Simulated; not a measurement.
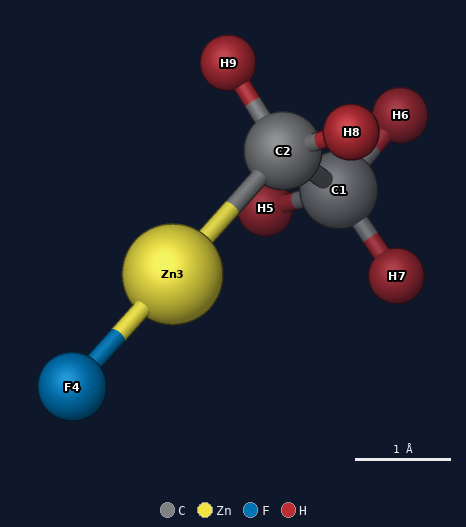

*The input geometry (ball-and-stick view, seen at a tilt; atoms are numbered from 1 in the order of the input). Sticks mark near contacts.*

Bond lengths as drawn: C–C 1.53 Å, C–H 0.98 to 1.09 Å, C–Zn 1.93 Å and F–Zn 1.76 Å.

**Energy and gradient calculation, with input and output: C₂H₅FZn**

- system: C₂H₅FZn, SMILES C[CH2][Zn][F]
- method: CCSD(T)/3-21G, RHF

A bond length was changed on purpose from its optimised value. Figures and captions count atoms from 1; the log counts them from 0 in places.

**Log**
```
Functional definition: HF
  name "HF"
  exchange = exact_x
  correlation = 0
these checks for a lower state are left out or cut short: cluster_reference, increment
710 factors; integrals over basis functions are off by at most 8.7e-4 eV
mean field evaluation 1: about -52958.6049 eV, gradient 3.8e1 eV
mean field evaluation 2: about -52958.9299 eV, gradient 3.8e1 eV
mean field evaluation 4: about -52961.7013 eV, gradient 2.7e0 eV
mean field evaluation 8: about -52961.7476 eV, gradient 4.3e-1 eV
mean field -52961.74834117 eV, -1946.3083527757 hartree, gradient 9.4e-6 eV, S^2 0.000000; 0 other end points of the search recorded, 0 dependent functions left out
8 core orbitals not correlated: weight in the atoms' cores, before any rotation towards them, 1.000 or more for the frozen orbitals, at most 0.000 for the correlated occupied ones
reference -52961.74834117 eV, -1946.3083527757 hartree; 20, 20 occupied and 38, 38 virtual orbitals, 710 factors
second order -15.36249720 eV of doubles, -0.00000000 eV of singles
cycle   1  -14.72194878 eV  change    6.4e-1 eV  update   1.1e-1
cycle   2  -15.23092133 eV  change   -5.1e-1 eV  update   4.0e-2
cycle   3  -15.39359490 eV  change   -1.6e-1 eV  update   2.5e-2
cycle   4  -15.37093112 eV  change    2.3e-2 eV  update   7.2e-3
cycle   5  -15.36412504 eV  change    6.8e-3 eV  update   2.9e-3
cycle   6  -15.36585354 eV  change   -1.7e-3 eV  update   1.1e-3
cycle   7  -15.36536036 eV  change    4.9e-4 eV  update   3.2e-4
cycle   8  -15.36508865 eV  change    2.7e-4 eV  update   1.2e-4
cycle   9  -15.36517853 eV  change   -9.0e-5 eV  update   4.1e-5
cycle  10  -15.36520746 eV  change   -2.9e-5 eV  update   1.4e-5
cycle  11  -15.36517788 eV  change    3.0e-5 eV  update   5.4e-6
perturbative correction -0.25876181 eV, -0.0095093212 hartree
the calculation of the forces begins
mean field evaluation 16: about -52961.7483 eV, gradient 9.4e-6 eV
Total energy: -52977.37228087 eV, -1946.8825219692 hartree
Atom 0 at    -0.277770     1.100509     0.048958 Å, force    -0.222335     0.420184    -0.150305 eV/Å
Atom 1 at     0.024530    -0.265991     0.658358 Å, force    -2.565635    -1.759413    -4.151182 eV/Å
Atom 2 at     0.766630    -1.563691    -0.558942 Å, force     0.174883    -0.330165    -0.499897 eV/Å
Atom 3 at     1.443130    -2.748691    -1.665842 Å, force    -0.441943     0.764859     0.748650 eV/Å
Atom 4 at    -1.003070     1.035409    -0.765542 Å, force    -0.194853    -0.037927    -0.223958 eV/Å
Atom 5 at    -0.695070     1.781709     0.797658 Å, force    -0.111904     0.184266     0.197234 eV/Å
Atom 6 at     0.618430     1.577309    -0.354942 Å, force     0.285528     0.092495    -0.105332 eV/Å
Atom 7 at     0.658500    -0.177700     1.406900 Å, force     3.418108     0.643735     4.133536 eV/Å
Atom 8 at    -0.883270    -0.706691     1.081758 Å, force    -0.341849     0.021965     0.051253 eV/Å
Dipole moment:    -0.156603     0.287690     0.282711 e Å
Checks for a lower state left out: cluster_reference, increment
```

This output came from the following input.

**Input**
```yaml
crystal:
  periodic: [false, false, false]
  atoms:
    - symbol: C
      position_ang: [-0.277770, 1.100509, 0.048958]
    - symbol: C
      position_ang: [0.024530, -0.265991, 0.658358]
    - symbol: Zn
      position_ang: [0.766630, -1.563691, -0.558942]
    - symbol: F
      position_ang: [1.443130, -2.748691, -1.665842]
    - symbol: H
      position_ang: [-1.003070, 1.035409, -0.765542]
    - symbol: H
      position_ang: [-0.695070, 1.781709, 0.797658]
    - symbol: H
      position_ang: [0.618430, 1.577309, -0.354942]
    - symbol: H
      position_ang: [0.658500, -0.177700, 1.406900]
    - symbol: H
      position_ang: [-0.883270, -0.706691, 1.081758]
basis:
  gaussian:
    orbitals: 3-21G.json
scf:
  omitted_lower_state_checks: [cluster_reference, increment]
output: {forces: true}
correlation:
  method: ccsd_t
total_charge: 0
```

Launch command:
```bash
dft run input.yaml --threads 1 --pin off --max-ram 2610MiB --events-out events.jsonl --progress --plain --runs-dir runs
```

**Key numbers**

```json
{"quantity": "outcome", "value": "converged"}
{"quantity": "total energy", "value": "−1946.882522 hartree"}
{"quantity": "SCF energy", "value": "−1946.308353 hartree"}
{"quantity": "MP2 energy", "value": "−1946.872914 hartree"}
{"quantity": "CCSD energy", "value": "−1946.873013 hartree"}
{"quantity": "correlation energy", "value": "−0.574169 hartree"}
{"quantity": "(T) correction", "value": "−0.009509 hartree"}
{"quantity": "basis functions", "value": "66"}
{"quantity": "largest force", "value": "5.402 eV/Å"}
{"quantity": "T1 diagnostic", "value": "0.014"}
{"quantity": "SCF solution under orbital rotations", "value": "stable"}
{"quantity": "hardware", "value": "1 thread of Intel Xeon @ 2.50GHz (Skylake/Cascade Lake), 189 GiB of memory available, shared host"}
{"quantity": "wall time", "value": "39 s"}
{"quantity": "peak memory", "value": "0.29 GiB"}
```
